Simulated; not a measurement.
A series of calculations on BH3OClF

Part 1: Relaxation

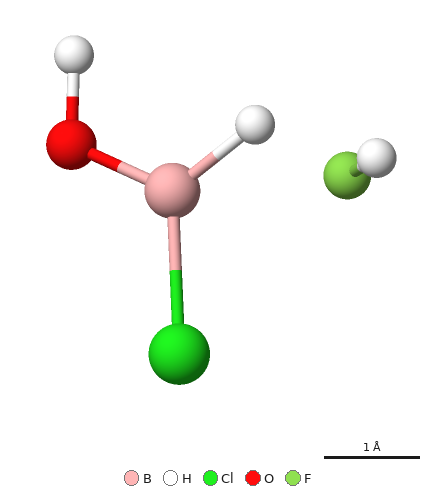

Starting structure of BH3OClF. A ball-and-stick model, seen at a tilt.

The run was meant to prepare an end point of a later path (reaction) calculation, from a guessed geometry; whether the relaxed structure still is that end point isn't judged here.

Method: RKS BHLYP/def2-SVP.

Input file:
```yaml
crystal:
  periodic: [false, false, false]
  atoms:
    - { symbol: B, position_ang: [0.057936, -0.336583, -0.091155] }
    - { symbol: H, position_ang: [0.065565, -0.440864, 1.09969] }
    - { symbol: Cl, position_ang: [1.603202, -0.27081, -0.920884] }
    - { symbol: O, position_ang: [-1.06025, -0.372898, -0.811267] }
    - { symbol: H, position_ang: [-1.861474, -0.409461, -0.29468] }
    - { symbol: F, position_ang: [0.027975, 1.97504, 0.927089] }
    - { symbol: H, position_ang: [0.366445, 1.352175, 1.510105] }
basis:
  gaussian: { orbitals: def2-SVP }
hamiltonian:
  xc: { name: BHLYP }
relax:
  f_tol: 0.03
  max_steps: 50
```

Command:
```bash
dft run input.yaml --threads 1 --pin off --max-ram 2048MiB --backend cpu --events-out ev --progress --plain --runs-dir out
```

Question: What does the optimiser find from here?

Answer: Over 17 accepted moves (23 points after the start) the energy falls by 3.87 kcal/mol. Largest force component: 0.18 eV/Å at the start, 0.025 eV/Å at the end. The line search rejected the trial steps at points 2, 8, 11, 18, 20, 22 of the run, counted from 0. The atom that moves furthest after the best rigid fit is H7 (0.96 Å). Largest moves by element: H 0.96 Å, Cl 0.48 Å, F 0.39 Å, B 0.21 Å, O 0.11 Å. Some distances before and after: B1–Cl3 1.755 → 1.780 Å. Cost: 69 s on 1 thread of Arm Neoverse V1, with other jobs on the host, peak memory 0.16 GiB.

History of the run:

```tsv
step	E − E(0), kcal/mol	largest force component, eV/Å	note
0	0.00	0.1777	
1	-0.74	0.5717	
2	0.25	1.8019	rejected
3	-1.00	0.2813	
4	-1.06	0.6236	
5	-1.47	0.3303	
6	-1.54	0.2498	
7	-1.95	0.1368	
8	-1.23	2.4865	rejected
9	-2.32	0.2342	
10	-2.62	0.3324	
11	-2.31	2.0048	rejected
12	-2.91	0.1760	
13	-3.21	0.4607	
14	-3.36	1.0280	
15	-3.61	0.6436	
16	-3.67	0.3437	
17	-3.75	0.1808	
18	-2.89	1.3734	rejected
19	-3.85	0.0391	
20	-3.69	0.6032	rejected
21	-3.86	0.0617	
22	-3.84	0.2170	rejected
23	-3.87	0.0249
```

The structure at the end:

```xyz
7

B    -0.0526   -0.4839    0.0149
H    -0.1193   -1.0422    1.0655
Cl    1.5470    0.0442   -0.5590
O    -1.0863   -0.2676   -0.7885
H    -1.9251   -0.5459   -0.4268
F     0.0419    1.9595    1.3121
H     0.7938    1.8326    0.8006
```

After the run, drawn alike:

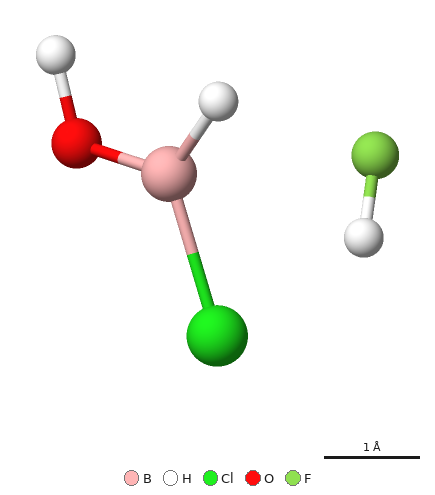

Part 2: Relaxation

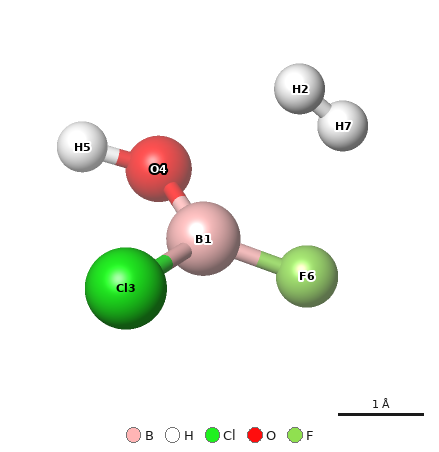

Starting structure of BH$_{3}$OClF. A ball-and-stick model, seen at a tilt.

The run was meant to prepare an end point of a later path (reaction) calculation, from a guessed geometry; whether the relaxed structure still is that end point isn't judged here.

The calculation used RKS BHLYP/def2-SVP.

The input:
```yaml
crystal:
  periodic: [false, false, false]
  atoms:
    - { symbol: B, position_ang: [-0.0308, 0.490689, -0.363686] }
    - { symbol: H, position_ang: [0.116657, -0.069038, 1.964337] }
    - { symbol: Cl, position_ang: [1.382376, -0.436015, -0.877487] }
    - { symbol: O, position_ang: [-1.269341, 0.01912, -0.477709] }
    - { symbol: H, position_ang: [-1.333628, -0.860227, -0.841672] }
    - { symbol: F, position_ang: [0.150083, 1.712183, 0.087609] }
    - { symbol: H, position_ang: [0.184054, 0.639888, 1.927508] }
basis:
  gaussian: { orbitals: def2-SVP }
hamiltonian:
  xc: { name: BHLYP }
relax:
  f_tol: 0.03
  max_steps: 50
```

Command:
```bash
dft run input.yaml --threads 1 --pin off --max-ram 2048MiB --backend cpu --events-out ev --progress --plain --runs-dir out
```

> Predict the outcome.

The atom that moves furthest after the best rigid fit is H2 (1.22 Å). Largest moves by element: H 1.22 Å, Cl 0.47 Å, O 0.41 Å, B 0.32 Å, F 0.28 Å. Among the contacts that change: H2–H7 0.713 → 0.753 Å, B1–F6 1.315 → 1.309 Å. Over 26 accepted moves (31 points after the start) the energy falls by 14.8 kJ/mol. The largest force component goes from 1.6 to 0.0064 eV/Å. The line search rejected the trial steps at points 2, 18, 20, 29, 30 of the run, counted from 0. The forces were under the threshold at step 17 (counted from 0), but the run went on from there. Cost: 88 s on 1 thread of Arm Neoverse V1 (shared host), peak memory 0.16 GiB.

The structure at the end:

```xyz
7

B    -0.0987    0.3771   -0.6598
H     0.3517    0.2698    3.1168
Cl    1.3078   -0.4415   -1.3438
O    -1.3423   -0.0430   -0.8725
H    -1.4164   -0.8213   -1.4190
F     0.0962    1.4374    0.0835
H     0.3011    0.7182    2.5137
```

The end point in the same view:

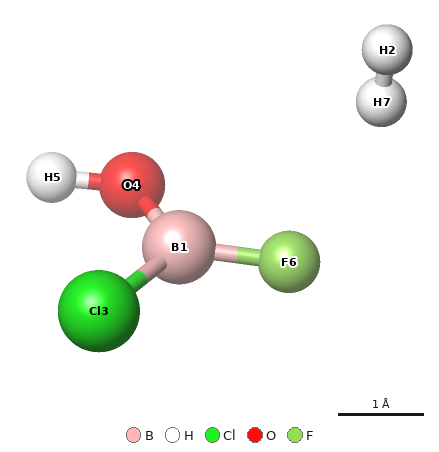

Part 3: Path

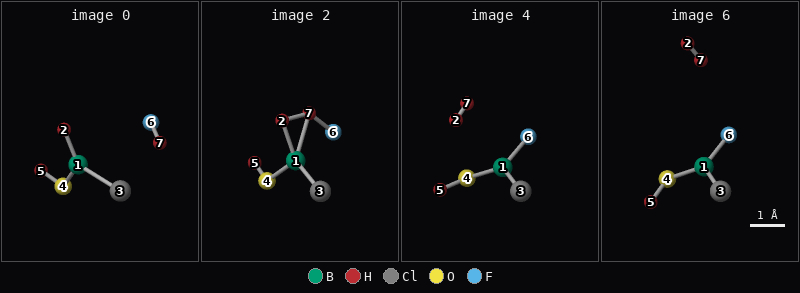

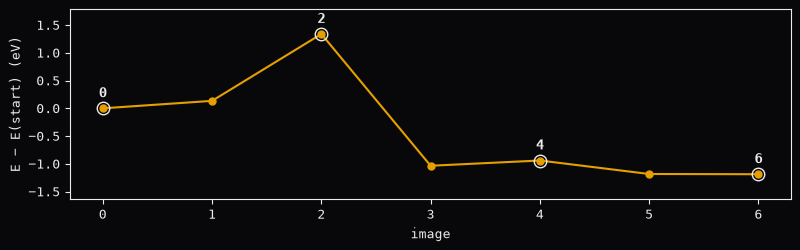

A search for the minimum-energy path of BH3OClF, made up at the start of BH₂OCl and HF by the nudged elastic band. Images are numbered from 0 (start) to 6 (end). Style: ball-and-stick. Shown from a free direction.

Theory: RKS BHLYP/def2-SVP. Set-up: 5 movable images; climbing image; force threshold 0.05 eV/Å; iteration limit 60; starting path through a guess of the saddle point.

Describe the mechanism and the energy profile.

Answer. The path has more than one stage, and so few images may leave a stage unresolved. Breaking: B1–H2 (1.19 → 1.35 at the top → 3.80 Å), F6–H7 (0.92 → 1.14 at the top → 2.54 Å). Forming: B1–F6 (2.77 → 1.64 at the top → 1.31 Å), H2–H7 (3.03 → 1.03 at the top → 0.75 Å). The highest point, image 2, lies 1.34 eV above the start and 2.53 eV above the end; the end is at −1.19 eV relative to the start. The profile has 2 maxima (images 2, 4) with a dip at image 3 (−1.03 eV), so the process runs in steps. The band converged in 24 iterations. The largest component of the band force went from 85 to 0.041 eV/Å. The climbing image converged on the top of the path. Its vibrational analysis gives one imaginary mode (1404i cm⁻¹), as a transition state must have.

Limits of the set-up: the start holds two separate molecules, 2.4 Å apart at their closest, whose relative position is a soft coordinate and is computed without a dispersion correction.
